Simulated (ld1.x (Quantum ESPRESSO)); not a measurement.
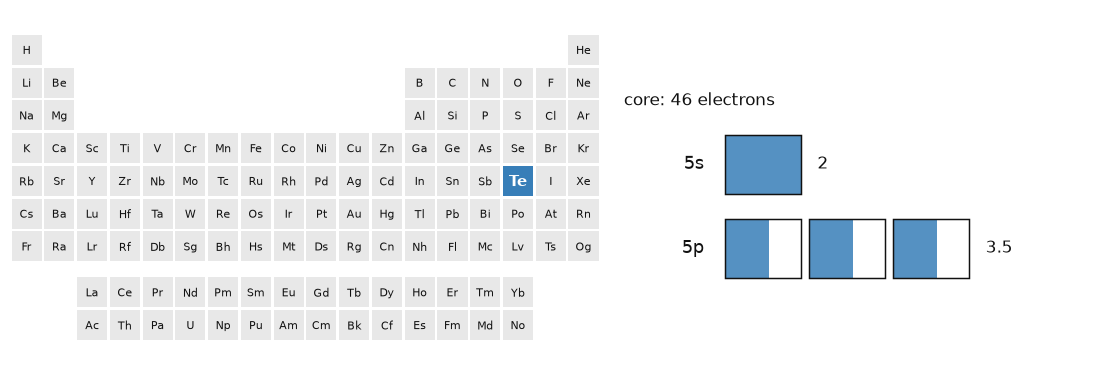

Left, the place of tellurium in the periodic table; right, the valence shells of the reference configuration: a box for each of the 2l + 1 orbitals, shaded by the share of the shell that is filled, with the electron count at the right.

## Run report: Te, pseudopotential generation (part 1 of 2)

- system: tellurium (Te, Z = 52), core [Kr] 4d10, reference valence 5s2 5p3.5 (an ion of charge +0.5), valence charge 6.
- method: ultrasoft potential, PBEsol, fully relativistic, made with ld1.x (Quantum ESPRESSO) 7.5

The input:
```
 &input
   title='Te', zed=52., rel=2, dft='PBESOL', iswitch=3,
   config='[Kr] 4d10 5s2 5p3.5', rel_dist='average',
   nld=3, rlderiv=2.15, eminld=-3.0, emaxld=5.0, deld=0.02
 /
 &inputp
   pseudotype=3, tm=.true., lloc=-1, rcloc=1.64,
   nlcc=.false.,
   file_pseudopw='Te.UPF', file_wfcaegen='ae.wfc', file_wfcncgen='nc.wfc', file_beta='beta', file_chi='chi', file_wfcusgen='us.wfc'
 /
4
5S  1  0   2.00   0.00  1.48  1.98  0.0
5S  1  0   0.00  -1.00  1.48  1.98  0.0
5P  2  1   3.50   0.00  1.48  1.88  0.0
5P  2  1   0.00   0.50  1.48  1.88  0.0
 &test
   configts(1)='5s2 5p3.5'
 /
```

Input of the test run:
```
 &input
   title='Te', zed=52., rel=2, dft='PBESOL', iswitch=2,
   config='[Kr] 4d10 5s2 5p3.5', rel_dist='average'
 /
 &test
   file_pseudo='Te.UPF', nconf=8,
   configts(1)='5s2 5p3.5',
   configts(2)='5s2 5p4',
   configts(3)='5s2 5p3',
   configts(4)='5s2 5p2',
   configts(5)='5s0 5p6',
   configts(6)='5s2 5p1',
   configts(7)='5s1 5p4',
   configts(8)='5s2 5p0'
 /
```

Run as:
```bash
ld1.x < Te.in > Te.out
```

Output:
```
     Program LD1 v.7.5
     --------------------------- All-electron run ----------------------------

     Te
     dirac relativistic calculation

     atomic number is 52.00
     dft =PBESOL   lsd =0 sic =0 latt =0  beta=0.20 tr2=1.0E-14
     Exchange-correlation= PBESOL
                           (   1   4  10   8   0   0   0)
     mesh =1245 r(mesh) =  99.36066 a.u. xmin = -7.00 dx = 0.01250
     1 Ry =  13.60569312 eV, c = 137.03599908

     n l j   nl                  e(Ry)          e(Ha)          e(eV)
     Spin orbit split results
     1 0 0.5 1S 1( 2.00)     -2322.2080     -1161.1040    -31595.2490
     2 0 0.5 2S 1( 2.00)      -356.2842      -178.1421     -4847.4939
     2 1 0.5 2P 1( 2.00)      -333.8716      -166.9358     -4542.5549
     2 1 1.5 2P 1( 4.00)      -313.7125      -156.8563     -4268.2761
     3 0 0.5 3S 1( 2.00)       -71.1425       -35.5712      -967.9425
     3 1 0.5 3P 1( 2.00)       -61.9269       -30.9634      -842.5583
     3 1 1.5 3P 1( 4.00)       -58.1701       -29.0850      -791.4443
     4 0 0.5 4S 1( 2.00)       -12.3729        -6.1864      -168.3413
     4 1 0.5 4P 1( 2.00)        -9.2051        -4.6025      -125.2413
     4 1 1.5 4P 1( 4.00)        -8.4891        -4.2445      -115.4995
     3 2 1.5 3D 1( 4.00)       -41.9018       -20.9509      -570.1032
     3 2 2.5 3D 1( 6.00)       -41.1159       -20.5580      -559.4106
     4 2 1.5 4D 1( 4.00)        -3.4368        -1.7184       -46.7595
     4 2 2.5 4D 1( 6.00)        -3.3287        -1.6643       -45.2889
     5 0 0.5 5S 1( 2.00)        -1.4093        -0.7046       -19.1741
     5 1 0.5 5P 1( 1.17)        -0.7578        -0.3789       -10.3109
     5 1 1.5 5P 1( 2.33)        -0.6939        -0.3469        -9.4404
     Averaged results
     1 0     1S 1( 2.00)     -2322.2080     -1161.1040    -31595.2490
     2 0     2S 1( 2.00)      -356.2842      -178.1421     -4847.4939
     2 1     2P 1( 6.00)      -320.4322      -160.2161     -4359.7024
     3 0     3S 1( 2.00)       -71.1425       -35.5712      -967.9425
     3 1     3P 1( 6.00)       -59.4224       -29.7112      -808.4823
     4 0     4S 1( 2.00)       -12.3729        -6.1864      -168.3413
     4 1     4P 1( 6.00)        -8.7277        -4.3639      -118.7467
     3 2     3D 1(10.00)       -41.4303       -20.7151      -563.6876
     4 2     4D 1(10.00)        -3.3719        -1.6860       -45.8772
     5 0     5S 1( 2.00)        -1.4093        -0.7046       -19.1741
     5 1     5P 1( 3.50)        -0.7152        -0.3576        -9.7305

     final scf error:  7.6E-15 reached in  25 iterations

     Etot =  -13587.525246 Ry,   -6793.762623 Ha, -184867.698800 eV

     Ekin =   14369.101773 Ry,    7184.550886 Ha,  195501.589172 eV
     Encl =  -32998.269555 Ry,  -16499.134777 Ha, -448964.329149 eV
     Eh   =    5387.635523 Ry,    2693.817762 Ha,   73302.515588 eV
     Exc  =    -345.992988 Ry,    -172.996494 Ha,   -4707.474412 eV

     normalization and overlap integrals

     s(1S/1S) =  1.000000  <r> =   0.0278  <r2> =    0.0010  r(max) =   0.0178
     s(2S/2S) =  1.000000  <r> =   0.1195  <r2> =    0.0169  r(max) =   0.1014
     s(2P/2P) =  1.000000  <r> =   0.1008  <r2> =    0.0125  r(max) =   0.0780
     s(2P/2P) =  1.000000  <r> =   0.1064  <r2> =    0.0138  r(max) =   0.0830
     s(3S/3S) =  1.000000  <r> =   0.3220  <r2> =    0.1187  r(max) =   0.2934
     s(3P/3P) =  1.000000  <r> =   0.3124  <r2> =    0.1134  r(max) =   0.2791
     s(3P/3P) =  1.000000  <r> =   0.3238  <r2> =    0.1217  r(max) =   0.2897
     s(4S/4S) =  1.000000  <r> =   0.7647  <r2> =    0.6613  r(max) =   0.7038
     s(4P/4P) =  1.000000  <r> =   0.8016  <r2> =    0.7333  r(max) =   0.7216
     s(4P/4P) =  1.000000  <r> =   0.8305  <r2> =    0.7869  r(max) =   0.7492
     s(3D/3D) =  1.000000  <r> =   0.2948  <r2> =    0.1030  r(max) =   0.2372
     s(3D/3D) =  1.000000  <r> =   0.2984  <r2> =    0.1054  r(max) =   0.2402
     s(4D/4D) =  1.000000  <r> =   0.9649  <r2> =    1.0950  r(max) =   0.8076
     s(4D/4D) =  1.000000  <r> =   0.9772  <r2> =    1.1234  r(max) =   0.8177
     s(5S/5S) =  1.000000  <r> =   2.0577  <r2> =    4.7963  r(max) =   1.7749
     s(5P/5P) =  1.000000  <r> =   2.4859  <r2> =    7.0931  r(max) =   2.0881
     s(5P/5P) =  1.000000  <r> =   2.5968  <r2> =    7.7423  r(max) =   2.1679

     ------------------------ End of All-electron run ------------------------

     --------------------- Generating US pseudopotential ---------------------

      Generating local potential from pseudized AE potential:
      Matching radius rcloc =   1.6400

      Local pseudo, rcloc= 1.647 Estimated cut-off energy=     9.05 Ry

     Fully relativistic calculation: |psi|^2

     Wfc 5S LC norm =  0.99989675 SC norm =  0.00009897 missing  0.00000428

     Wfc 5P LC norm =  0.99993030 SC norm =  0.00006930 missing  0.00000041

     Wfc 5P LC norm =  0.99993616 SC norm =  0.00005605 missing  0.00000778

      Wfc   5S  rcut= 1.490  Using Troullier-Martins method
      Wfc-us  5S rcutus= 1.962  Estimated cut-off energy=    12.02 Ry

      Wfc   5S  rcut= 1.490  Using Troullier-Martins method
      Wfc-us  5S rcutus= 1.962  Estimated cut-off energy=    12.69 Ry

      Wfc   5P  rcut= 1.490  Using Troullier-Martins method
      Wfc-us  5P rcutus= 1.866  Estimated cut-off energy=    20.92 Ry

      Wfc   5P  rcut= 1.490  Using Troullier-Martins method
      Wfc-us  5P rcutus= 1.866  Estimated cut-off energy=    20.68 Ry

      Wfc   5P  rcut= 1.490  Using Troullier-Martins method
      Wfc-us  5P rcutus= 1.866  Estimated cut-off energy=    22.68 Ry

      Wfc   5P  rcut= 1.490  Using Troullier-Martins method
      Wfc-us  5P rcutus= 1.866  Estimated cut-off energy=    22.22 Ry

     ------------------- End of pseudopotential generation -------------------

     --------------------------- All-electron run ----------------------------

     Te
     dirac relativistic calculation

     atomic number is 52.00
     dft =PBESOL   lsd =0 sic =0 latt =0  beta=0.20 tr2=1.0E-14
     Exchange-correlation= PBESOL
                           (   1   4  10   8   0   0   0)
     mesh =1245 r(mesh) =  99.36066 a.u. xmin = -7.00 dx = 0.01250
     1 Ry =  13.60569312 eV, c = 137.03599908

     n l j   nl                  e(Ry)          e(Ha)          e(eV)
     Spin orbit split results
     1 0 0.5 1S 1( 2.00)     -2322.2080     -1161.1040    -31595.2490
     2 0 0.5 2S 1( 2.00)      -356.2842      -178.1421     -4847.4939
     2 1 0.5 2P 1( 2.00)      -333.8716      -166.9358     -4542.5549
     2 1 1.5 2P 1( 4.00)      -313.7125      -156.8563     -4268.2761
     3 0 0.5 3S 1( 2.00)       -71.1425       -35.5712      -967.9425
     3 1 0.5 3P 1( 2.00)       -61.9269       -30.9634      -842.5583
     3 1 1.5 3P 1( 4.00)       -58.1701       -29.0850      -791.4443
     4 0 0.5 4S 1( 2.00)       -12.3729        -6.1864      -168.3413
     4 1 0.5 4P 1( 2.00)        -9.2051        -4.6025      -125.2413
     4 1 1.5 4P 1( 4.00)        -8.4891        -4.2445      -115.4995
     3 2 1.5 3D 1( 4.00)       -41.9018       -20.9509      -570.1032
     3 2 2.5 3D 1( 6.00)       -41.1159       -20.5580      -559.4106
     4 2 1.5 4D 1( 4.00)        -3.4368        -1.7184       -46.7595
     4 2 2.5 4D 1( 6.00)        -3.3287        -1.6643       -45.2889
     5 0 0.5 5S 1( 2.00)        -1.4093        -0.7046       -19.1741
     5 1 0.5 5P 1( 1.17)        -0.7578        -0.3789       -10.3109
     5 1 1.5 5P 1( 2.33)        -0.6939        -0.3469        -9.4404
     Averaged results
     1 0     1S 1( 2.00)     -2322.2080     -1161.1040    -31595.2490
     2 0     2S 1( 2.00)      -356.2842      -178.1421     -4847.4939
     2 1     2P 1( 6.00)      -320.4322      -160.2161     -4359.7024
     3 0     3S 1( 2.00)       -71.1425       -35.5712      -967.9425
     3 1     3P 1( 6.00)       -59.4224       -29.7112      -808.4823
     4 0     4S 1( 2.00)       -12.3729        -6.1864      -168.3413
     4 1     4P 1( 6.00)        -8.7277        -4.3639      -118.7467
     3 2     3D 1(10.00)       -41.4303       -20.7151      -563.6876
     4 2     4D 1(10.00)        -3.3719        -1.6860       -45.8772
     5 0     5S 1( 2.00)        -1.4093        -0.7046       -19.1741
     5 1     5P 1( 3.50)        -0.7152        -0.3576        -9.7305

     final scf error:  7.6E-15 reached in  25 iterations

     Etot =  -13587.525246 Ry,   -6793.762623 Ha, -184867.698800 eV

     Ekin =   14369.101773 Ry,    7184.550886 Ha,  195501.589172 eV
     Encl =  -32998.269555 Ry,  -16499.134777 Ha, -448964.329149 eV
     Eh   =    5387.635523 Ry,    2693.817762 Ha,   73302.515588 eV
     Exc  =    -345.992988 Ry,    -172.996494 Ha,   -4707.474412 eV

     normalization and overlap integrals

     s(1S/1S) =  1.000000  <r> =   0.0278  <r2> =    0.0010  r(max) =   0.0178
     s(2S/2S) =  1.000000  <r> =   0.1195  <r2> =    0.0169  r(max) =   0.1014
     s(2P/2P) =  1.000000  <r> =   0.1008  <r2> =    0.0125  r(max) =   0.0780
     s(2P/2P) =  1.000000  <r> =   0.1064  <r2> =    0.0138  r(max) =   0.0830
     s(3S/3S) =  1.000000  <r> =   0.3220  <r2> =    0.1187  r(max) =   0.2934
     s(3P/3P) =  1.000000  <r> =   0.3124  <r2> =    0.1134  r(max) =   0.2791
     s(3P/3P) =  1.000000  <r> =   0.3238  <r2> =    0.1217  r(max) =   0.2897
     s(4S/4S) =  1.000000  <r> =   0.7647  <r2> =    0.6613  r(max) =   0.7038
     s(4P/4P) =  1.000000  <r> =   0.8016  <r2> =    0.7333  r(max) =   0.7216
     s(4P/4P) =  1.000000  <r> =   0.8305  <r2> =    0.7869  r(max) =   0.7492
     s(3D/3D) =  1.000000  <r> =   0.2948  <r2> =    0.1030  r(max) =   0.2372
     s(3D/3D) =  1.000000  <r> =   0.2984  <r2> =    0.1054  r(max) =   0.2402
     s(4D/4D) =  1.000000  <r> =   0.9649  <r2> =    1.0950  r(max) =   0.8076
     s(4D/4D) =  1.000000  <r> =   0.9772  <r2> =    1.1234  r(max) =   0.8177
     s(5S/5S) =  1.000000  <r> =   2.0577  <r2> =    4.7963  r(max) =   1.7749
     s(5P/5P) =  1.000000  <r> =   2.4859  <r2> =    7.0931  r(max) =   2.0881
     s(5P/5P) =  1.000000  <r> =   2.5968  <r2> =    7.7423  r(max) =   2.1679

     ------------------------ End of All-electron run ------------------------

     Computing logarithmic derivative in   2.15443
     Message from routine run_pseudo:
     Warning: convergence not achieved
     Computing logarithmic derivative in   2.15443
     Computing the partial wave expansion
     R is outside the sphere for l=    0 j= 0.50
     R is outside the sphere for l=    0 j= 0.50
     R is outside the sphere for l=    1 j= 0.50
     R is outside the sphere for l=    1 j= 0.50
     R is outside the sphere for l=    1 j= 1.50
     R is outside the sphere for l=    1 j= 1.50

     ---------------------- Testing the pseudopotential ----------------------

     Te
     dirac relativistic calculation

     atomic number is 52.00   valence charge is  6.00
     dft =PBESOL   lsd =0 sic =0 latt =0  beta=0.20 tr2=1.0E-14
     mesh =1245 r(mesh) =  99.36066 xmin = -7.00 dx = 0.01250

     n l  j  nl             e AE (Ry)       e PS (Ry)    De AE-PS (Ry)
     1 0 0.5 5S   1( 2.00)       -1.40927       -1.40927        0.00000
     2 1 0.5 5P   1( 1.17)       -0.75783       -0.75783       -0.00000
     2 1 1.5 5P   1( 2.33)       -0.69385       -0.69386        0.00000

     eps = 5.3E-12  iter =201

     Etot =  -13587.525246 Ry,   -6793.762623 Ha, -184867.698800 eV
     Etotps =   -15.884983 Ry,      -7.942491 Ha,    -216.126199 eV

     Ekin =       4.429051 Ry,       2.214526 Ha,      60.260309 eV
     Encl =     -33.617168 Ry,     -16.808584 Ha,    -457.384877 eV
     Ehrt =      11.478379 Ry,       5.739189 Ha,     156.171297 eV
     Ecxc =      -3.065683 Ry,      -1.532841 Ha,     -41.710738 eV
     Epseu=       4.890439 Ry,       2.445219 Ha,      66.537810 eV

     ---------------------- End of pseudopotential test ----------------------
```

Output of the test run (extracts):
```
     ---------------------- Testing the pseudopotential ----------------------

     Te
     dirac relativistic calculation

     atomic number is 52.00   valence charge is  6.00
     dft =PBESOL   lsd =0 sic =0 latt =0  beta=0.20 tr2=1.0E-14
     mesh =1245 r(mesh) =  99.36066 xmin = -7.00 dx = 0.01250

     n l  j  nl             e AE (Ry)       e PS (Ry)    De AE-PS (Ry)
     1 0 0.5 5S   1( 2.00)       -1.40927       -1.40927        0.00000
     2 1 0.5 5P   1( 1.17)       -0.75783       -0.75783       -0.00000
     2 1 1.5 5P   1( 2.33)       -0.69385       -0.69386        0.00000

     eps = 3.0E-11  iter =201

     Etot =  -13587.525246 Ry,   -6793.762623 Ha, -184867.698801 eV
     Etotps =   -15.884983 Ry,      -7.942491 Ha,    -216.126199 eV

     Ekin =       4.429051 Ry,       2.214526 Ha,      60.260309 eV
     Encl =     -33.617168 Ry,     -16.808584 Ha,    -457.384877 eV
     Ehrt =      11.478379 Ry,       5.739189 Ha,     156.171297 eV
     Ecxc =      -3.065683 Ry,      -1.532841 Ha,     -41.710738 eV
     Epseu=       4.890439 Ry,       2.445219 Ha,      66.537810 eV

     ---------------------- End of pseudopotential test ----------------------

     ---------------------- Testing the pseudopotential ----------------------

     Te
     dirac relativistic calculation

     atomic number is 52.00   valence charge is  6.00
     dft =PBESOL   lsd =0 sic =0 latt =0  beta=0.20 tr2=1.0E-14
     mesh =1245 r(mesh) =  99.36066 xmin = -7.00 dx = 0.01250

     n l  j  nl             e AE (Ry)       e PS (Ry)    De AE-PS (Ry)
     1 0 0.5 5S   1( 2.00)       -1.11242       -1.11165       -0.00077
     2 1 0.5 5P   1( 1.33)       -0.47934       -0.47908       -0.00026
     2 1 1.5 5P   1( 2.67)       -0.42032       -0.42023       -0.00008

     eps = 1.7E-11  iter =201

     Etot =  -13587.813166 Ry,   -6793.906583 Ha, -184871.616152 eV
     Etotps =   -16.172859 Ry,      -8.086430 Ha,    -220.042962 eV
     dEtot_ae =      -0.287920 Ry
     dEtot_ps =      -0.287877 Ry,   Delta E=      -0.000043 Ry

     Ekin =       4.592919 Ry,       2.296459 Ha,      62.489846 eV
     Encl =     -35.623947 Ry,     -17.811973 Ha,    -484.688487 eV
     Ehrt =      13.180712 Ry,       6.590356 Ha,     179.332720 eV
     Ecxc =      -3.313411 Ry,      -1.656705 Ha,     -45.081248 eV
     Epseu=       4.990867 Ry,       2.495434 Ha,      67.904207 eV

     ---------------------- End of pseudopotential test ----------------------
```

(Continued in part 2.) Outcome of the run: generated, with a ghost state.

Time and hardware: the run behind this took 3.3 s of wall time on one thread (processor not recorded).
